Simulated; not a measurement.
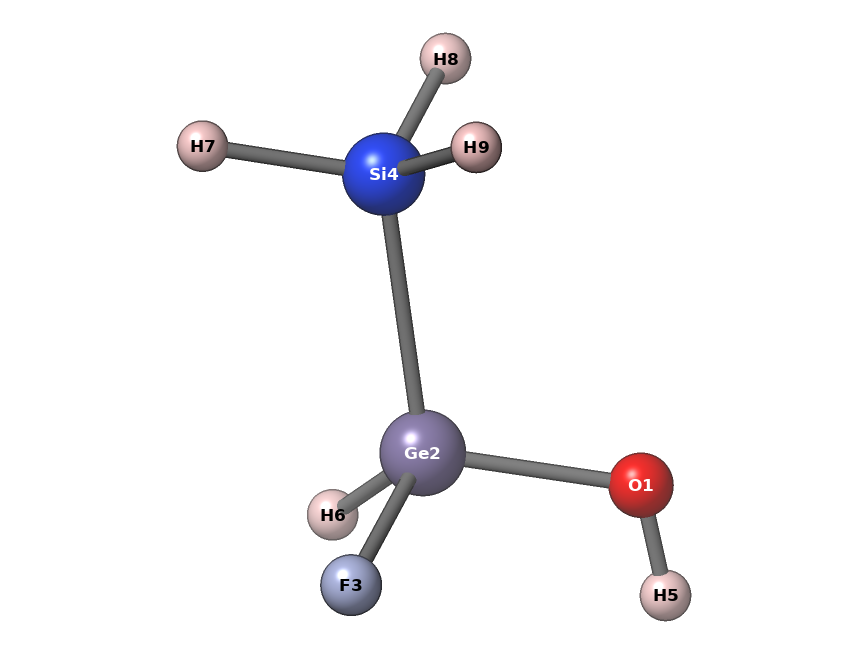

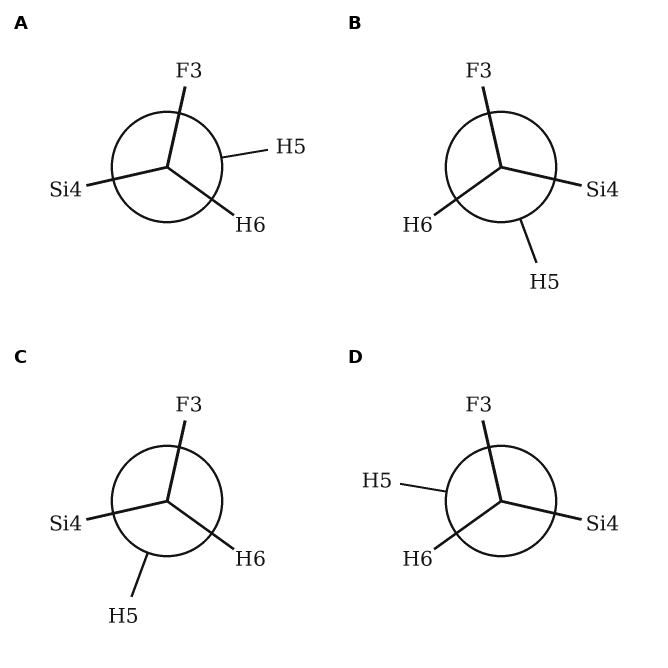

Atoms fade into the background with distance from the viewer. Bonds that would overlap in a projection are set slightly apart. Computed geometry: PBE-D4/def2-SVP optimisation. No frequency run is at hand to confirm it as a minimum.

**Which Newman projection shows the view along Ge2–O1, with Ge2 in front?**

A. The torsion angle Si4–Ge2–O1–H5 is −177°, antiperiplanar (anti).

Time and hardware: a run of the calculation behind this (9 atoms in its input) took 17 s of wall time on 4 threads of Arm Neoverse V1. The host was shared, so the time is rough. The program was a development build.
